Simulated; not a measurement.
Geometry relaxation, with input and output: Si3H8SO (part 2 of 2)

Continued. System: Si3H8SO. Method: RKS PBE0-D4/def2-TZVP. The geometry: PBE-D4/def2-SVP start.

Geometry of the input (Å):
```
O  -2.3315  0.4181  1.3043
Si -0.8678  -0.4415  1.3315
Si 0.4523  0.7901  -0.1761
Si 2.0140  -0.5721  -1.2816
S  -1.0078  1.4503  -1.6440
H  -3.1026  -0.0392  1.6835
H  -0.2884  -0.5145  2.7236
H  -1.0588  -1.8571  0.8398
H  1.1608  1.9303  0.5157
H  2.6660  0.1741  -2.4146
H  3.0847  -1.0185  -0.3199
H  1.3156  -1.7866  -1.8306
H  -2.0161  1.4320  -0.7170
```

**Trajectory as extended XYZ, continued**
```
13
Properties=species:S:1:pos:R:3:forces:R:3 step=3 energy=-36633.82569
O    -2.3164    0.3723    1.3442    0.2575  -0.2048   0.0161
Si   -0.8599   -0.4486    1.3237   -0.3923   0.2310  -0.0092
Si    0.4330    0.7772   -0.1889   -0.0123   0.0157   0.0110
Si    2.0003   -0.5740   -1.2660   -0.0047   0.0235  -0.0112
S    -0.9591    1.4748   -1.6666   -0.0392  -0.0148  -0.0275
H    -3.0552   -0.0859    1.7490   -0.0209   0.0397   0.0018
H    -0.2862   -0.5196    2.6942    0.0751  -0.0137   0.0256
H    -1.0691   -1.8413    0.8431    0.0261  -0.0547  -0.0151
H     1.1176    1.9140    0.4860    0.0317   0.0158   0.0422
H     2.6477    0.1648   -2.3795    0.0245   0.0176  -0.0373
H     3.0493   -1.0079   -0.3071    0.0269  -0.0106   0.0351
H     1.3151   -1.7721   -1.8101   -0.0148  -0.0471  -0.0215
H    -1.9967    1.5115   -0.8073    0.0425   0.0024  -0.0099
13
Properties=species:S:1:pos:R:3:forces:R:3 step=4 energy=-36633.82909
O    -2.3166    0.3627    1.3572    0.2358   0.0044  -0.0824
Si   -0.8698   -0.4583    1.3179   -0.2619   0.0955   0.0062
Si    0.4268    0.7683   -0.1879   -0.0380   0.0359   0.0444
Si    2.0065   -0.5714   -1.2646    0.0000   0.0016  -0.0132
S    -0.9621    1.4408   -1.6787   -0.0101   0.0258  -0.1215
H    -3.0577   -0.0364    1.8098   -0.0720  -0.0775   0.0730
H    -0.2827   -0.5486    2.6824    0.0574  -0.0163   0.0255
H    -1.0682   -1.8445    0.8116    0.0025  -0.0448   0.0083
H     1.1044    1.9090    0.4916    0.0159   0.0078   0.0082
H     2.6525    0.1702   -2.3787    0.0098   0.0126  -0.0166
H     3.0559   -0.9925   -0.2994    0.0205  -0.0032   0.0259
H     1.3390   -1.7811   -1.8088   -0.0115  -0.0197  -0.0102
H    -2.0077    1.5468   -0.8378    0.0516  -0.0220   0.0523
13
Properties=species:S:1:pos:R:3:forces:R:3 step=5 energy=-36633.83190
O    -2.3210    0.3565    1.3670   -0.0159   0.0527  -0.0293
Si   -0.8831   -0.4637    1.3127   -0.0422   0.0014   0.0035
Si    0.4151    0.7687   -0.1901    0.0509  -0.0255  -0.0395
Si    2.0034   -0.5666   -1.2641    0.0093  -0.0037   0.0406
S    -0.9519    1.4299   -1.7072   -0.0198   0.0212   0.0250
H    -3.0592   -0.0216    1.8461    0.0244  -0.0364   0.0144
H    -0.2731   -0.5584    2.6685    0.0302  -0.0134   0.0139
H    -1.0778   -1.8511    0.8048   -0.0090  -0.0188   0.0099
H     1.0944    1.9075    0.4921   -0.0087   0.0131   0.0023
H     2.6507    0.1762   -2.3774    0.0008   0.0097  -0.0095
H     3.0509   -0.9788   -0.2916    0.0211  -0.0108   0.0038
H     1.3444   -1.7822   -1.8078   -0.0051  -0.0074  -0.0076
H    -1.9726    1.5488   -0.8383   -0.0358   0.0180  -0.0276
13
Properties=species:S:1:pos:R:3:forces:R:3 step=6 energy=-36633.83424
O    -2.3179    0.3687    1.3898    0.0479  -0.0048  -0.0103
Si   -0.8882   -0.4673    1.3064   -0.0287   0.0256  -0.0034
Si    0.4073    0.7655   -0.2000    0.0003  -0.0139  -0.0061
Si    2.0112   -0.5678   -1.2537    0.0088  -0.0032  -0.0042
S    -0.9567    1.4272   -1.7225   -0.0154   0.0075   0.0170
H    -3.0414   -0.0229    1.8802   -0.0209  -0.0138   0.0177
H    -0.2497   -0.5821    2.6492    0.0029  -0.0031   0.0034
H    -1.1101   -1.8510    0.7968   -0.0027   0.0020   0.0018
H     1.0764    1.9106    0.4825   -0.0063   0.0009   0.0052
H     2.6613    0.1810   -2.3620    0.0055   0.0003  -0.0033
H     3.0569   -0.9826   -0.2786   -0.0103   0.0078   0.0015
H     1.3577   -1.7825   -1.8074    0.0014  -0.0043  -0.0007
H    -1.9865    1.5684   -0.8660    0.0173  -0.0010  -0.0185
13
Properties=species:S:1:pos:R:3:forces:R:3 step=7 energy=-36633.83481
O    -2.3151    0.3734    1.4107   -0.0145  -0.0018   0.0096
Si   -0.8936   -0.4709    1.3025    0.0009  -0.0100   0.0033
Si    0.3995    0.7602   -0.2066   -0.0014  -0.0020  -0.0066
Si    2.0149   -0.5664   -1.2522    0.0057  -0.0019   0.0003
S    -0.9540    1.4233   -1.7381   -0.0028  -0.0008   0.0052
H    -3.0319   -0.0129    1.9167    0.0154   0.0061  -0.0093
H    -0.2389   -0.6015    2.6367    0.0008   0.0006  -0.0051
H    -1.1312   -1.8497    0.7861   -0.0023   0.0032   0.0011
H     1.0604    1.9071    0.4809    0.0010   0.0013   0.0013
H     2.6701    0.1841   -2.3565    0.0020   0.0015  -0.0002
H     3.0542   -0.9737   -0.2675   -0.0046   0.0040   0.0018
H     1.3726   -1.7855   -1.8092    0.0000  -0.0025   0.0003
H    -1.9866    1.5778   -0.8889   -0.0001   0.0024  -0.0017
13
Properties=species:S:1:pos:R:3:forces:R:3 step=8 energy=-36633.83501
O    -2.3111    0.3795    1.4283   -0.0168  -0.0145   0.0173
Si   -0.8983   -0.4764    1.2973    0.0079  -0.0072   0.0125
Si    0.3921    0.7553   -0.2133   -0.0056   0.0014  -0.0148
Si    2.0184   -0.5652   -1.2502   -0.0005   0.0011   0.0054
S    -0.9563    1.4180   -1.7498   -0.0011  -0.0025  -0.0005
H    -3.0213   -0.0028    1.9470    0.0209   0.0141  -0.0178
H    -0.2264   -0.6202    2.6224   -0.0088  -0.0012  -0.0114
H    -1.1541   -1.8503    0.7759    0.0008   0.0096   0.0009
H     1.0499    1.9034    0.4755   -0.0013  -0.0001   0.0028
H     2.6793    0.1872   -2.3501   -0.0005  -0.0013   0.0023
H     3.0500   -0.9625   -0.2535   -0.0007  -0.0007  -0.0029
H     1.3879   -1.7897   -1.8095    0.0027   0.0009   0.0010
H    -1.9898    1.5890   -0.9052    0.0032   0.0004   0.0051
13
Properties=species:S:1:pos:R:3:forces:R:3 step=9 energy=-36633.83506
O    -2.3059    0.3842    1.4387   -0.0201  -0.0132   0.0196
Si   -0.8989   -0.4791    1.2950    0.0014  -0.0124  -0.0004
Si    0.3854    0.7525   -0.2205    0.0067   0.0011   0.0087
Si    2.0207   -0.5651   -1.2473   -0.0033   0.0032  -0.0061
S    -0.9614    1.4143   -1.7585    0.0018  -0.0065   0.0071
H    -3.0141    0.0054    1.9626    0.0194   0.0128  -0.0167
H    -0.2202   -0.6345    2.6157   -0.0073   0.0027  -0.0174
H    -1.1650   -1.8485    0.7668   -0.0011   0.0075   0.0061
H     1.0394    1.9004    0.4726    0.0002   0.0044  -0.0068
H     2.6838    0.1887   -2.3449    0.0003  -0.0037   0.0021
H     3.0496   -0.9574   -0.2457   -0.0044   0.0019  -0.0002
H     1.3981   -1.7931   -1.8082    0.0030   0.0031   0.0019
H    -1.9912    1.5974   -0.9116    0.0036  -0.0008   0.0023
13
Properties=species:S:1:pos:R:3:forces:R:3 step=10 energy=-36633.83514
O    -2.3052    0.3853    1.4397   -0.0069  -0.0067   0.0083
Si   -0.8997   -0.4800    1.2935   -0.0001  -0.0066   0.0077
Si    0.3858    0.7521   -0.2205    0.0029   0.0050  -0.0001
Si    2.0214   -0.5647   -1.2476    0.0007   0.0002  -0.0029
S    -0.9631    1.4126   -1.7569   -0.0032  -0.0055   0.0016
H    -3.0137    0.0073    1.9632    0.0095   0.0061  -0.0088
H    -0.2201   -0.6371    2.6130   -0.0048   0.0008  -0.0103
H    -1.1688   -1.8487    0.7656    0.0003   0.0064   0.0008
H     1.0383    1.9029    0.4693    0.0020  -0.0022  -0.0004
H     2.6859    0.1874   -2.3454   -0.0012  -0.0010   0.0021
H     3.0490   -0.9553   -0.2442   -0.0015   0.0006   0.0001
H     1.4007   -1.7940   -1.8076    0.0004   0.0031   0.0018
H    -1.9903    1.5973   -0.9074    0.0019  -0.0002   0.0000
13
Properties=species:S:1:pos:R:3:forces:R:3 step=11 energy=-36633.83520
O    -2.3021    0.3892    1.4421   -0.0038   0.0001   0.0045
Si   -0.8993   -0.4799    1.2938    0.0028  -0.0005  -0.0022
Si    0.3865    0.7522   -0.2201    0.0015  -0.0012   0.0007
Si    2.0224   -0.5639   -1.2472   -0.0016   0.0009  -0.0002
S    -0.9661    1.4063   -1.7558   -0.0008  -0.0011  -0.0010
H    -3.0137    0.0106    1.9605    0.0019   0.0011  -0.0020
H    -0.2195   -0.6422    2.6119   -0.0016   0.0002  -0.0004
H    -1.1730   -1.8459    0.7623    0.0001   0.0003  -0.0006
H     1.0385    1.9045    0.4674    0.0002   0.0001  -0.0001
H     2.6874    0.1885   -2.3443    0.0002   0.0001  -0.0001
H     3.0494   -0.9552   -0.2435   -0.0003   0.0001   0.0004
H     1.4013   -1.7925   -1.8078    0.0004   0.0001   0.0004
H    -1.9915    1.5934   -0.9046    0.0008  -0.0002   0.0006
13
Properties=species:S:1:pos:R:3:forces:R:3 step=12 energy=-36633.83521
O    -2.2995    0.3929    1.4485    0.0021   0.0016   0.0005
Si   -0.9001   -0.4804    1.2928    0.0008  -0.0002  -0.0033
Si    0.3851    0.7513   -0.2217    0.0013  -0.0009   0.0008
Si    2.0237   -0.5633   -1.2463   -0.0009  -0.0004   0.0018
S    -0.9685    1.4012   -1.7583   -0.0015   0.0005   0.0004
H    -3.0115    0.0143    1.9661   -0.0011  -0.0013   0.0007
H    -0.2172   -0.6503    2.6082   -0.0007   0.0006   0.0012
H    -1.1800   -1.8434    0.7567   -0.0001  -0.0007  -0.0002
H     1.0355    1.9054    0.4642   -0.0001   0.0001  -0.0002
H     2.6902    0.1894   -2.3422   -0.0001   0.0006  -0.0005
H     3.0488   -0.9526   -0.2400    0.0005  -0.0003  -0.0002
H     1.4055   -1.7931   -1.8076   -0.0002   0.0001   0.0001
H    -1.9917    1.5937   -0.9057    0.0000   0.0002  -0.0013
```

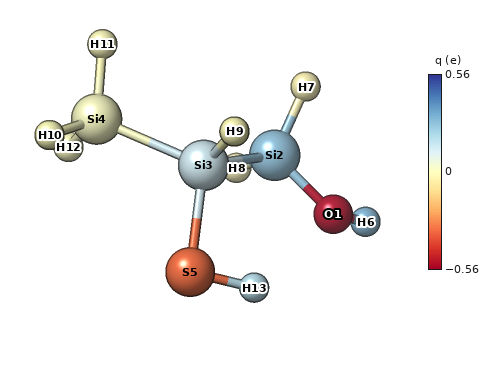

Fig. 1: Mulliken charges, as the colour of each atom (ball-and-stick view, seen at a tilt; atoms are numbered from 1 in the order of the input). By element: O −0.53, Si +0.01 to +0.28, S −0.33 and H −0.04 to +0.32 e.

**Key numbers**

- outcome: converged
- total energy: −36633.8352 eV
- mean-field energy: −36633.5080 eV
- dispersion energy: −0.3272 eV
- SCF solution under orbital rotations: stable
- largest force (length of the vector) at the end: 0.003 eV/Å
- dipole moment: 2.24 D
- wall time: 68 s (CPU time 4.3 min)
- peak memory: 0.75 GiB

Hardware: 4 threads of Arm Neoverse V1. The host was shared, and the program was a development build.
